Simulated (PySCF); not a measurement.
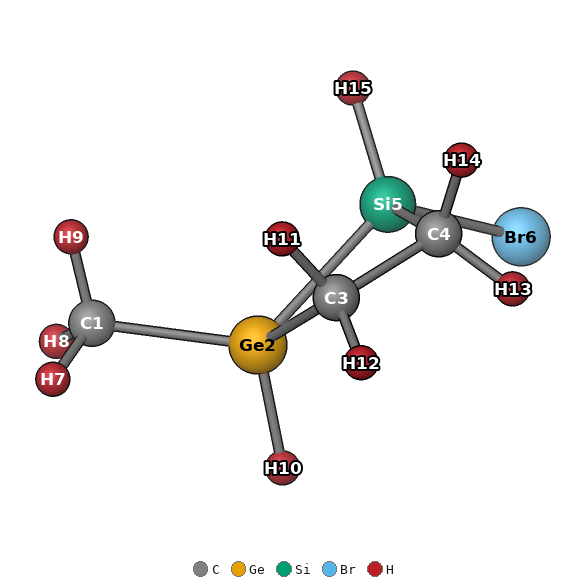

The geometry was computed by an optimisation with GFN2-xTB. No frequency run is at hand to confirm it as a minimum. Method: B3LYP/pcJ-1 (pcSseg-1 on Br) (pcSseg-1 on Ge) indirect spin-spin coupling, non-relativistic, gas phase (PySCF 2.14.0). Isotopes: 13C, 1H, 29Si.

Give the spin–spin coupling constants of these pairs, with the number of bonds between them: C4/Si5, Si5/H15, C1/Si5, C3/Si5, Si5/H13, Si5/H10, Si5/H14, Si5/H8, Si5/H12, Si5/H7.

| pair | bonds apart | J (Hz) |
| --- | --- | --- |
| C4, Si5 | 1 | −42.1 |
| Si5, H15 | 1 | −225.5 |
| C1, Si5 | 2 | −2.6 |
| C3, Si5 | 2 | −12.4 |
| Si5, H13 | 2 | 7.7 |
| Si5, H10 | 2 | −8.8 |
| Si5, H14 | 2 | 1.0 |
| Si5, H8 | 3 | −0.9 |
| Si5, H12 | 3 | −34.6 |
| Si5, H7 | 3 | −14.7 |

The geometry is semi-empirical. Around Br, Ge, Si such bond lengths and angles can be off by a tenth of an ångström or more and by several degrees, and values that hang on the shape move with them.

The PySCF run behind this (15 atoms in its input) took 5.4 min on one thread of Arm Neoverse V1, with a peak memory of 1.3 GiB. The host was shared with other jobs.
